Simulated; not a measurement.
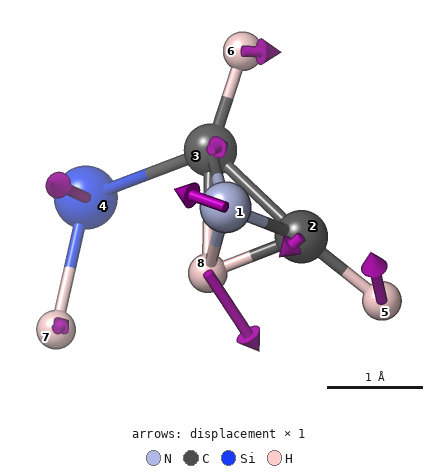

A relaxation of C2H4NSi (charge −1). The starting structure is drawn; purple arrows show the displacements, at their true length. The two geometries are superimposed by the best rigid fit.

Style: ball-and-stick. Shown at a tilt.



All numbers below come from an electronic-structure code, RKS PBE-D4/def2-SVPD.

The input:
```yaml
crystal:
  periodic: [false, false, false]
  atoms:
    - {symbol: N, position_ang: [0.990574, 1.234806, 0.014655]}
    - {symbol: C, position_ang: [-0.085001, 1.289352, -0.611678]}
    - {symbol: C, position_ang: [-0.264571, 0.311995, 0.436152]}
    - {symbol: Si, position_ang: [-0.463594, -1.578398, 0.137804]}
    - {symbol: H, position_ang: [-0.469379, 1.795685, -1.497783]}
    - {symbol: H, position_ang: [-0.747076, 0.708885, 1.336759]}
    - {symbol: H, position_ang: [0.526447, -1.682913, -1.031505]}
    - {symbol: H, position_ang: [0.493178, 0.408239, -0.725477]}
basis:
  gaussian: {orbitals: def2-SVPD}
total_charge: -1
hamiltonian: {xc: pbe, dispersion: d4}
relax: {f_tol: 0.03, max_steps: 250}
```

Run as
```bash
dft run in.yaml --threads 2 --pin off --events-out ev --progress --plain --max-ram 4352MiB
```

Question: What did the optimiser do to the structure, and how much energy did it gain?

Answer: The atom that moves furthest after the best rigid fit is H8 (1.11 Å). Largest moves by element: H 1.11 Å, Si 1.09 Å, N 0.70 Å, C 0.35 Å. Near-neighbour distances that change, for instance: N1–Si4 3.169 → 1.914 Å, N1–H8 1.216 → 2.227 Å, C3–H8 1.390 → 2.238 Å, N1–C2 1.246 → 1.466 Å. Bond angles that change, for instance: N1–C3–Si4 127.0° → 66.5°, N1–C2–H8 63.0° → 118.9°, C3–C2–H8 65.4° → 118.2°. After 27 accepted moves (28 points after the start) the energy has fallen by 6.740 eV. Largest force component: 10 eV/Å at the start, 0.007 eV/Å at the end. The line search rejected the trial step at point 10 of the run, counted from 0. The run took 56 s on 2 threads of Arm Neoverse V2, with other jobs on the host.
